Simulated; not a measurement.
# Ba on W(110): change of the work function, part 2 of 4

How does Ba on the hollow site change the work function of W(110) as the layer fills?

Plane-wave DFT, PBE, built-in PAW.

So far, work function, upper face (eV): step 2 (the clean slab) 4.84.

### 3. The covered slab, k-mesh 4×4×1, coverage 0.111 ML

System of this step: BaW36 (Ba/W(110)). The cell holds 37 atoms: 36 W and 1 Ba. Its edges and angles: a = 8.210 Å, b = 8.210 Å, c = 28.272 Å, α = 90.0°, β = 90.0°, γ = 70.5°. Vacuum lies along c.

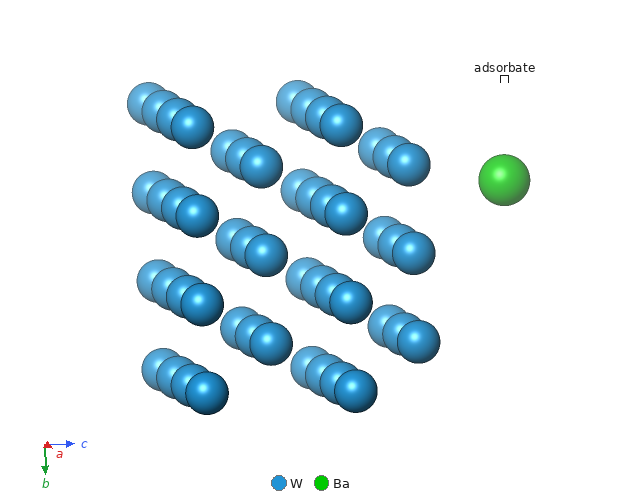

The cell of this step (tungsten blue, barium green). Some periodic images of atoms are drawn too.

The clean slab as it ended is repeated in the plane and the adsorbate is set on one face; the cell's size fixes the coverage, and the k-mesh shrinks with it to keep the sampling density about even. Adsorbate and upper layers relax, since the dipole depends on the height.

File input.yaml:

```yaml
crystal:
  lattice:
    - [6.7033722855, -4.74, 0.0]
    - [6.7033722855, 4.74, 0.0]
    - [0.0, 0.0, 28.2724465676]
  atoms:
    - { symbol: W, position: [0.0, 0.0, 0.3183311348] }
    - { symbol: W, position: [0.1666666667, 0.1666666667, 0.3973641758] }
    - { symbol: W, position: [0.0, 0.0, 0.477736961] }
    - { symbol: W, position: [0.1666666667, 0.1666666667, 0.5552742509] }
    - { symbol: W, position: [0.0, 0.3333333333, 0.3183311348] }
    - { symbol: W, position: [0.1666666667, 0.5, 0.3973641758] }
    - { symbol: W, position: [0.0, 0.3333333333, 0.477736961] }
    - { symbol: W, position: [0.1666666667, 0.5, 0.5552742509] }
    - { symbol: W, position: [0.0, 0.6666666667, 0.3183311348] }
    - { symbol: W, position: [0.1666666667, 0.8333333333, 0.3973641758] }
    - { symbol: W, position: [0.0, 0.6666666667, 0.477736961] }
    - { symbol: W, position: [0.1666666667, 0.8333333333, 0.5552742509] }
    - { symbol: W, position: [0.3333333333, 0.0, 0.3183311348] }
    - { symbol: W, position: [0.5, 0.1666666667, 0.3973641758] }
    - { symbol: W, position: [0.3333333333, 0.0, 0.477736961] }
    - { symbol: W, position: [0.5, 0.1666666667, 0.5552742509] }
    - { symbol: W, position: [0.3333333333, 0.3333333333, 0.3183311348] }
    - { symbol: W, position: [0.5, 0.5, 0.3973641758] }
    - { symbol: W, position: [0.3333333333, 0.3333333333, 0.477736961] }
    - { symbol: W, position: [0.5, 0.5, 0.5552742509] }
    - { symbol: W, position: [0.3333333333, 0.6666666667, 0.3183311348] }
    - { symbol: W, position: [0.5, 0.8333333333, 0.3973641758] }
    - { symbol: W, position: [0.3333333333, 0.6666666667, 0.477736961] }
    - { symbol: W, position: [0.5, 0.8333333333, 0.5552742509] }
    - { symbol: W, position: [0.6666666667, 0.0, 0.3183311348] }
    - { symbol: W, position: [0.8333333333, 0.1666666667, 0.3973641758] }
    - { symbol: W, position: [0.6666666667, 0.0, 0.477736961] }
    - { symbol: W, position: [0.8333333333, 0.1666666667, 0.5552742509] }
    - { symbol: W, position: [0.6666666667, 0.3333333333, 0.3183311348] }
    - { symbol: W, position: [0.8333333333, 0.5, 0.3973641758] }
    - { symbol: W, position: [0.6666666667, 0.3333333333, 0.477736961] }
    - { symbol: W, position: [0.8333333333, 0.5, 0.5552742509] }
    - { symbol: W, position: [0.6666666667, 0.6666666667, 0.3183311348] }
    - { symbol: W, position: [0.8333333333, 0.8333333333, 0.3973641758] }
    - { symbol: W, position: [0.6666666667, 0.6666666667, 0.477736961] }
    - { symbol: W, position: [0.8333333333, 0.8333333333, 0.5552742509] }
    - { symbol: Ba, position: [0.28, 0.28, 0.6816688652] }
kpoints:
  mp_grid: { grid: [4, 4, 1] }
hamiltonian:
  xc: pbe
scf:
  occupations: { method: fermi_dirac, width: 0.1 }
  convergence: { dr2_threshold: 1.0e-08 }
efield:
  axis: 3
  dipole_correction: true
  ramp_position: 0.97
  ramp_width: 0.06
relax:
  f_tol: 0.02
  max_steps: 60
  constraints:
    - { sites: [0, 1, 4, 5, 8, 9, 12, 13, 16, 17, 20, 21, 24, 25, 28, 29, 32, 33] }
output:
  write_potential: true
  write_density: true
  volumetric_format: npy
```

The run is started by

```bash
dft run input.yaml --threads 4 --pin off --max-ram 16384MiB --backend cpu --events-out ev --progress --plain --runs-dir out
```

Numbers of over 12 decimals in the logs are rounded to 6 here.

Output:

```text
[...]
Crystal: 37 atoms, lattice volume = 1796.657 Å³
Basis set: ecut = 420 eV, 35087 PW (Γ), exchange–correlation on 120×120×384 points (8 copies of the dense FFT grid, shifted against one another)
Bands: 309, of which v1, the nominal top of the filled ones, is band 257 counted from 1 (256 counted from 0)
Symmetry: 2 space group operations
[...]
k-points: 7 of 16 (time reversal used)
[...]
SCF iter   1: F=—  HF=-379780.187428 eV  |F-HF|=—  |Δ(HF+E_count)|=         —  Δρ=1.15e-2  dr2=9.12e1  ethr=1.77e-3  p=1.425 e·Å  D=1.44e-1 V/Å  ΔV_dip=-4.06 eV  dr2_dipole=6.10e1  V_vac-E_F(+/−)=1.31/5.37 eV  ⟨swp⟩=12.0  Hψ=12848  notcnv=0
[...]
SCF iter  12: F=-379778.547066 eV  HF=-379778.547066 eV  |F-HF|=2.91e-9  |Δ(HF+E_count)|=   4.95e-9  Δρ=3.47e-7  dr2=7.39e-9  ethr=1.95e-12  p=1.015 e·Å  D=1.02e-1 V/Å  ΔV_dip=-2.89 eV  dr2_dipole=1.01e-10  V_vac-E_F(+/−)=2.01/4.90 eV  ⟨swp⟩=11.9  Hψ=15373  notcnv=0
SCF 1 converged in 12 iterations: F = -379778.547066 eV  dr2 = 7.39e-9
[...]
relax step   1: F+E_penalty+E_count = -379778.54706603 eV  Δ(F+E_penalty+E_count) = +0.000e0 eV  max|allowed force component| = 1.742e0 eV/Å  Δτ_max = 0.0000 Å  (12 SCF iters, accepted)
[...]
SCF iter   1: F=—  HF=-379778.945992 eV  |F-HF|=—  |Δ(HF+E_count)|=         —  Δρ=2.07e-3  dr2=4.48e-1  ethr=6.78e-5  p=1.015 e·Å  D=1.02e-1 V/Å  ΔV_dip=-2.89 eV  dr2_dipole=9.16e-2  V_vac-E_F(+/−)=2.02/4.91 eV  ⟨swp⟩=2.0  Hψ=7722  notcnv=0
[...]
eigensolver tolerance schedule calibrated: the retry pair's looser diagonalisation under-reported the residual by θ = 0.22 (0.13/decade); ethr = c·dr2/N_el runs at the constant in force after the calibration composes with the one it found (an armed cap, an earlier calibration), c = 5.6e-2
[...]
SCF iter   2: F=—  HF=-379778.918262 eV  |F-HF|=—  |Δ(HF+E_count)|=   2.77e-2  Δρ=1.18e-3  dr2=1.04e-1  ethr=4.91e-5  p=1.049 e·Å  D=1.06e-1 V/Å  ΔV_dip=-2.99 eV  dr2_dipole=9.13e-5  V_vac-E_F(+/−)=1.91/4.90 eV  ⟨swp⟩=2.6  Hψ=3581  notcnv=0
[...]
SCF iter  10: F=-379778.907260 eV  HF=-379778.907260 eV  |F-HF|=1.11e-9  |Δ(HF+E_count)|=   2.15e-9  Δρ=2.68e-7  dr2=4.19e-9  ethr=1.10e-12  p=1.070 e·Å  D=1.08e-1 V/Å  ΔV_dip=-3.05 eV  dr2_dipole=5.17e-11  V_vac-E_F(+/−)=1.85/4.89 eV  ⟨swp⟩=11.6  Hψ=15327  notcnv=0
SCF 2 converged in 10 iterations: F = -379778.907260 eV  dr2 = 4.19e-9
[...]
relax step   2: F+E_penalty+E_count = -379778.90725971 eV  Δ(F+E_penalty+E_count) = -3.602e-1 eV  max|allowed force component| = 1.629e0 eV/Å  Δτ_max = 0.1948 Å  (10 SCF iters, accepted)
SCF iter   1: F=—  HF=-379779.239159 eV  |F-HF|=—  |Δ(HF+E_count)|=         —  Δρ=2.11e-3  dr2=8.89e-1  ethr=7.64e-4  p=1.070 e·Å  D=1.08e-1 V/Å  ΔV_dip=-3.05 eV  dr2_dipole=2.56e-1  V_vac-E_F(+/−)=1.87/4.92 eV  ⟨swp⟩=6.0  Hψ=5394  notcnv=0
[...]
SCF iter  10: F=-379779.206320 eV  HF=-379779.206320 eV  |F-HF|=1.16e-9  |Δ(HF+E_count)|=   4.19e-9  Δρ=1.69e-7  dr2=7.64e-10  ethr=1.95e-12  p=1.070 e·Å  D=1.08e-1 V/Å  ΔV_dip=-3.05 eV  dr2_dipole=7.45e-12  V_vac-E_F(+/−)=1.84/4.89 eV  ⟨swp⟩=11.0  Hψ=14918  notcnv=0
SCF 3 converged in 10 iterations: F = -379779.206320 eV  dr2 = 7.64e-10
relax step   3: F+E_penalty+E_count = -379779.20632043 eV  Δ(F+E_penalty+E_count) = -2.991e-1 eV  max|allowed force component| = 1.190e0 eV/Å  Δτ_max = 0.1917 Å  (10 SCF iters, accepted)
[...]
relax step   4: F+E_penalty+E_count = -379779.37750570 eV  Δ(F+E_penalty+E_count) = -1.712e-1 eV  max|allowed force component| = 4.789e-1 eV/Å  Δτ_max = 0.1950 Å  (9 SCF iters, accepted)
[...]
relax step   5: F+E_penalty+E_count = -379779.42592817 eV  Δ(F+E_penalty+E_count) = -4.842e-2 eV  max|allowed force component| = 2.245e-1 eV/Å  Δτ_max = 0.1946 Å  (9 SCF iters, accepted)
[...]
relax step   6: F+E_penalty+E_count = -379779.44345215 eV  Δ(F+E_penalty+E_count) = -1.752e-2 eV  max|allowed force component| = 1.049e-1 eV/Å  Δτ_max = 0.0951 Å  (9 SCF iters, accepted)
[...]
relax step   7: F+E_penalty+E_count = -379779.46209917 eV  Δ(F+E_penalty+E_count) = -1.865e-2 eV  max|allowed force component| = 8.197e-2 eV/Å  Δτ_max = 0.1967 Å  (9 SCF iters, accepted)
[...]
relax step   8: F+E_penalty+E_count = -379779.47360020 eV  Δ(F+E_penalty+E_count) = -1.150e-2 eV  max|allowed force component| = 2.995e-2 eV/Å  Δτ_max = 0.2000 Å  (9 SCF iters, accepted)
[...]
relax step   9: F+E_penalty+E_count = -379779.47536847 eV  Δ(F+E_penalty+E_count) = -1.768e-3 eV  max|allowed force component| = 4.634e-2 eV/Å  Δτ_max = 0.1178 Å  (9 SCF iters, accepted)
SCF iter   1: F=—  HF=-379779.473342 eV  |F-HF|=—  |Δ(HF+E_count)|=         —  Δρ=1.75e-4  dr2=1.36e-3  ethr=6.81e-7  p=0.970 e·Å  D=9.77e-2 V/Å  ΔV_dip=-2.76 eV  dr2_dipole=1.61e-5  V_vac-E_F(+/−)=2.12/4.89 eV  ⟨swp⟩=3.6  Hψ=4171  notcnv=0
[...]
SCF iter   7: F=-379779.475710 eV  HF=-379779.475710 eV  |F-HF|=3.96e-9  |Δ(HF+E_count)|=   1.68e-8  Δρ=1.82e-7  dr2=1.10e-9  ethr=1.95e-12  p=0.969 e·Å  D=9.76e-2 V/Å  ΔV_dip=-2.76 eV  dr2_dipole=5.34e-13  V_vac-E_F(+/−)=2.13/4.89 eV  ⟨swp⟩=10.9  Hψ=14115  notcnv=0
SCF 10 converged in 7 iterations: F = -379779.475710 eV  dr2 = 1.10e-9
relax step  10: F+E_penalty+E_count = -379779.47570981 eV  Δ(F+E_penalty+E_count) = -3.413e-4 eV  max|allowed force component| = 1.056e-2 eV/Å  Δτ_max = 0.0086 Å  (7 SCF iters, accepted)
NSCF: frozen V_eff on 7 k-points
[...]
SCF converged after 7 iterations
Free energy (F): -379779.475710 eV
[...]
Internal energy: -379778.556547 eV  (E = F + TS)
E sigma→0 (E₀):  -379779.016128 eV
Entropy (-TS):   -0.919163 eV (-24.842 meV/atom)
Fermi energy:    5.164661 eV
Dipole field:    D = 0.097612 V/Å  (p = 0.969182 e·Å, saw-weighted, corrected)
Work function:   Φ+ = 2.1255 eV   Φ− = 4.8852 eV
[...]
--- Forces (eV/Å), atoms counted from 1 ---
  atom   1  W      0.00286945     0.00000000     0.35961160
  atom   2  W     -0.05367567     0.00000000    -0.36500771
  atom   3  W      0.00777662     0.00000000    -0.00683801
  atom   4  W      0.00349394     0.00000000    -0.00524732
  atom   5  W      0.00113971     0.01131256     0.36669297
  atom   6  W      0.00030175     0.00014644    -0.36784250
  atom   7  W     -0.00282815    -0.00025251    -0.00134412
  atom   8  W     -0.00329520     0.00121525    -0.00062415
  atom   9  W      0.00002373     0.01426379     0.37760436
  atom  10  W     -0.01630041    -0.00699409    -0.35418860
  atom  11  W     -0.00318629    -0.01055877     0.00266134
  atom  12  W      0.00234056    -0.00105549     0.00698675
  atom  13  W      0.00113971    -0.01131256     0.36669297
  atom  14  W      0.00030175    -0.00014644    -0.36784250
  atom  15  W     -0.00282815     0.00025251    -0.00134412
  atom  16  W     -0.00329520    -0.00121525    -0.00062415
  atom  17  W      0.00003083     0.00000000     0.35738130
  atom  18  W      0.05435475     0.00000000    -0.36561469
  atom  19  W     -0.00168024     0.00000000     0.00881707
  atom  20  W      0.00069447     0.00000000    -0.00343297
  atom  21  W     -0.00113804     0.01142940     0.36667636
  atom  22  W      0.01746412     0.00670141    -0.35391656
  atom  23  W      0.00789779     0.00191935    -0.00298382
  atom  24  W     -0.00324151    -0.00096674    -0.00075438
  atom  25  W      0.00002373    -0.01426379     0.37760436
  atom  26  W     -0.01630041     0.00699409    -0.35418860
  atom  27  W     -0.00318629     0.01055877     0.00266134
  atom  28  W      0.00234056     0.00105549     0.00698675
  atom  29  W     -0.00113804    -0.01142940     0.36667636
  atom  30  W      0.01746412    -0.00670141    -0.35391656
  atom  31  W      0.00789779    -0.00191935    -0.00298382
  atom  32  W     -0.00324151     0.00096674    -0.00075438
  atom  33  W     -0.00285753     0.00000000     0.35964838
  atom  34  W      0.00085085     0.00000000    -0.41740546
  atom  35  W     -0.00646892     0.00000000    -0.00176299
  atom  36  W     -0.00323605     0.00000000     0.00058339
  atom  37  Ba    -0.00051242     0.00000000     0.00132524
  max |Σ_I F_I| component: 6.81e-6 eV/Å
--- Band table (eV; the first three rows and the last of 7) ---
  k-point 0: bands = [... 253 lower, 4.8719, 4.8840, 4.9700, 4.9750, 5.4820, 5.6786, 5.6923, 5.9333, ... 48 higher]
  k-point 1: bands = [... 253 lower, 5.0891, 5.1135, 5.1683, 5.1938, 5.2164, 5.3194, 5.4171, 5.4431, ... 48 higher]
  k-point 2: bands = [... 253 lower, 5.1414, 5.1441, 5.1541, 5.2064, 5.2144, 5.3187, 5.3796, 5.3908, ... 48 higher]
  k-point 6: bands = [... 253 lower, 4.7031, 4.7458, 4.9533, 4.9637, 4.9923, 5.0226, 5.0404, 5.1484, ... 48 higher]
--- Relaxed structure (10 steps of the walk, 10 accepted, 0 SCFs on fresh bases) ---
  F+E_penalty+E_count = -379779.47570981 eV   max|allowed force component| = 1.056e-2 eV/Å
  atoms:
    - { symbol: W, position: [0.0, 0.0, 0.318331] }
    - { symbol: W, position: [0.1666666667, 0.1666666667, 0.397364] }
    - { symbol: W, position: [0.000101014, 0.000101014, 0.477869] }
    - { symbol: W, position: [0.167205, 0.167205, 0.555766] }
    - { symbol: W, position: [-2.7755575615628914e-17, 0.333333, 0.318331] }
    - { symbol: W, position: [0.166667, 0.5, 0.397364] }
    - { symbol: W, position: [-0.000789092, 0.333404, 0.477487] }
    - { symbol: W, position: [0.164165, 0.502580, 0.554712] }
    - { symbol: W, position: [0.0, 0.6666666667, 0.318331] }
    - { symbol: W, position: [0.166667, 0.8333333333, 0.397364] }
    - { symbol: W, position: [-0.000130456, 0.666840, 0.477629] }
    - { symbol: W, position: [0.167297, 0.833605, 0.555990] }
    - { symbol: W, position: [0.333333, -2.7755575615628914e-17, 0.318331] }
    - { symbol: W, position: [0.5, 0.166667, 0.397364] }
    - { symbol: W, position: [0.333404, -0.000789092, 0.477487] }
    - { symbol: W, position: [0.502580, 0.164165, 0.554712] }
    - { symbol: W, position: [0.3333333333, 0.3333333333, 0.318331] }
    - { symbol: W, position: [0.5, 0.5, 0.397364] }
    - { symbol: W, position: [0.333344, 0.333344, 0.477084] }
    - { symbol: W, position: [0.499507, 0.499507, 0.555757] }
    - { symbol: W, position: [0.333333, 0.6666666667, 0.318331] }
    - { symbol: W, position: [0.500000, 0.833333, 0.397364] }
    - { symbol: W, position: [0.333296, 0.667450, 0.477486] }
    - { symbol: W, position: [0.499431, 0.833140, 0.556015] }
    - { symbol: W, position: [0.6666666667, 0.0, 0.318331] }
    - { symbol: W, position: [0.8333333333, 0.166667, 0.397364] }
    - { symbol: W, position: [0.666840, -0.000130456, 0.477629] }
    - { symbol: W, position: [0.833605, 0.167297, 0.555990] }
    - { symbol: W, position: [0.6666666667, 0.333333, 0.318331] }
    - { symbol: W, position: [0.833333, 0.500000, 0.397364] }
    - { symbol: W, position: [0.667450, 0.333296, 0.477486] }
    - { symbol: W, position: [0.833140, 0.499431, 0.556015] }
    - { symbol: W, position: [0.6666666667, 0.6666666667, 0.318331] }
    - { symbol: W, position: [0.8333333333, 0.8333333333, 0.397364] }
    - { symbol: W, position: [0.666597, 0.666597, 0.477868] }
    - { symbol: W, position: [0.833374, 0.833374, 0.555725] }
    - { symbol: Ba, position: [0.333500, 0.333500, 0.655448] }
```

Elapsed: 25 min, on 4 threads of Arm Neoverse V2, shared host; peak memory 10 GiB; 1.6 h of CPU time.

Relaxation path:

```
step  energy less that of the first step (eV)  largest force component (eV/Å)
   1                                   0.0000                          1.7418
   2                                  -0.3602                          1.6295
   3                                  -0.6593                          1.1897
   4                                  -0.8304                          0.4789
   5                                  -0.8789                          0.2245
   6                                  -0.8964                          0.1049
   7                                  -0.9150                          0.0820
   8                                  -0.9265                          0.0299
   9                                  -0.9283                          0.0463
  10                                  -0.9286                          0.0106
```

The run keeps the 2 symmetry operations that it works with, so distortions that break them were not tested.

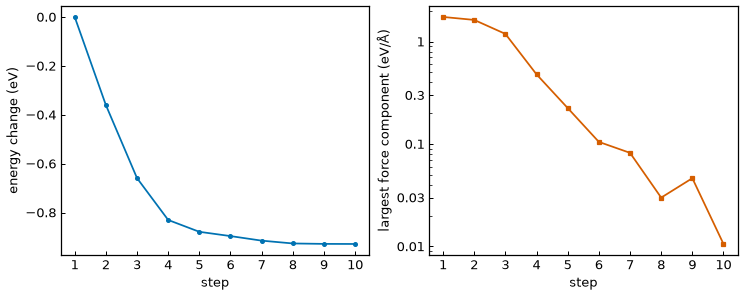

Energy and largest force along the relaxation.

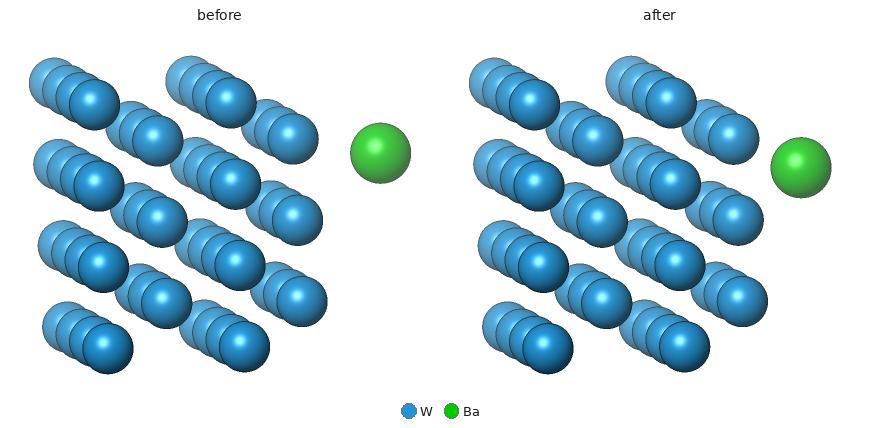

Before and after, at one scale.

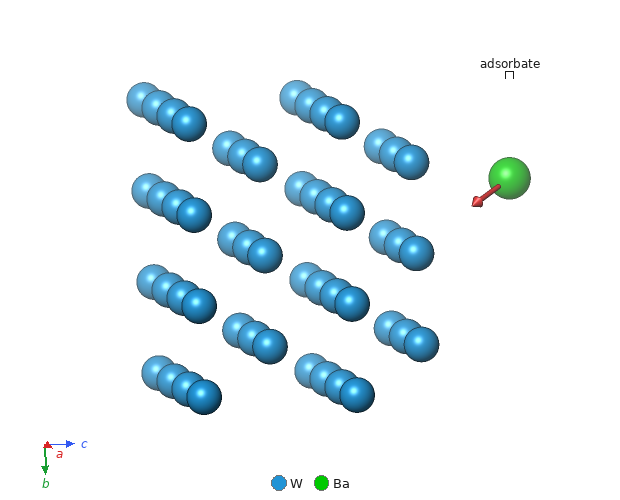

Displacements in the relaxation, exaggerated; the longest in the cell stands for 1.03 Å. Some periodic images of atoms are drawn too.

The atoms that moved most (Å):

```
atom      dx      dy      dz  length
Ba37   0.717   0.000  -0.741   1.032
  W8   0.001   0.024  -0.016   0.029
 W16   0.001  -0.024  -0.016   0.029
 W24  -0.005   0.002   0.021   0.022
 W32  -0.005  -0.002   0.021   0.022
 W28   0.006   0.002   0.020   0.021
 W12   0.006  -0.002   0.020   0.021
 W19   0.000   0.000  -0.018   0.018
```

The relaxed structure:

```xyz
37
Lattice="6.7034 -4.7400 0.0000 6.7034 4.7400 0.0000 0.0000 0.0000 28.2724" Properties=species:S:1:pos:R:3
W     0.0000    0.0000    9.0000
W     2.2345    0.0000   11.2345
W     0.0014    0.0000   13.5105
W     2.2417    0.0000   15.7129
W     2.2345    1.5800    9.0000
W     4.4689    1.5800   11.2345
W     2.2296    1.5841   13.4997
W     4.4694    1.6041   15.6831
W     4.4689    3.1600    9.0000
W     6.7034    3.1600   11.2345
W     4.4692    3.1614   13.5037
W     6.7094    3.1583   15.7192
W     2.2345   -1.5800    9.0000
W     4.4689   -1.5800   11.2345
W     2.2296   -1.5841   13.4997
W     4.4694   -1.6041   15.6831
W     4.4689    0.0000    9.0000
W     6.7034    0.0000   11.2345
W     4.4691    0.0000   13.4883
W     6.6968    0.0000   15.7126
W     6.7034    1.5800    9.0000
W     8.9378    1.5800   11.2345
W     6.7084    1.5839   13.4997
W     8.9327    1.5818   15.7199
W     4.4689   -3.1600    9.0000
W     6.7034   -3.1600   11.2345
W     4.4692   -3.1614   13.5037
W     6.7094   -3.1583   15.7192
W     6.7034   -1.5800    9.0000
W     8.9378   -1.5800   11.2345
W     6.7084   -1.5839   13.4997
W     8.9327   -1.5818   15.7199
W     8.9378    0.0000    9.0000
W    11.1723    0.0000   11.2345
W     8.9369    0.0000   13.5105
W    11.1728    0.0000   15.7117
Ba    4.4711    0.0000   18.5311
```

Numbers from this step:

| Item | Value |
| --- | --- |
| energy at zero smearing | -379779.0161 eV |
| work function, upper face | 2.126 eV |
| work function, lower face | 4.885 eV |
| dipole along the normal | 0.9692 e·Å |
| step between the vacuum levels | -2.760 eV |

Running mean over 2.234 Å of the planar mean; the ramp of the sawtooth is left out. The electron's electrostatic potential energy less the Fermi level by z:

```
z (Å)  electron's electrostatic potential energy less the Fermi level (eV)
    4                                                                 4.88
    6                                                                 4.74
    8                                                                -5.75
   10                                                                -12.6
   12                                                                -12.5
   14                                                                -12.8
   16                                                                -11.5
   18                                                                 1.24
   20                                                                 1.57
   22                                                                 2.11
   24                                                                 2.13
```

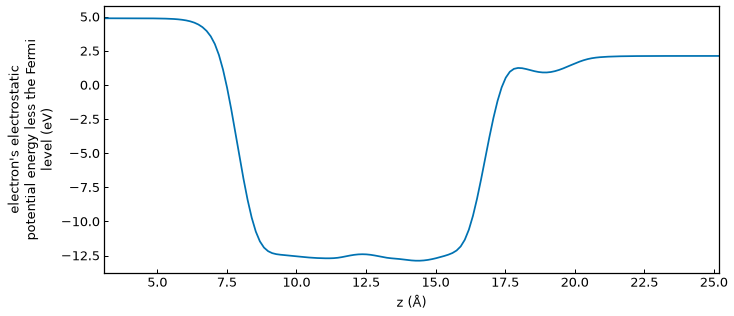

Electron's electrostatic potential energy less the Fermi level against z.

The relaxation took 10 steps and lowered the energy by 0.93 eV; the largest force on the free atoms ends at 0.011 eV/Å.

The covered face has 2.13 eV, -2.72 eV against the clean one; the bare back face has moved by -0.01 eV, a measure of how thin the slab is.

[end of part 2 of 4]

[Logs are printed without paths, hosts, clocks, repeated set-up lines and the standing remarks that a program may print on its own settings, such as how far it seeks lower states.]

[Hosts, paths, dates, database ids (printed as entryN), source tags and the programs' standing remarks are cut or masked in the printed files.]

[Maps of the electrostatic potential energy from the program leave out the sawtooth potential of an applied field or a dipole correction, so their vacuum need not be flat; planar profiles and work functions include it.]
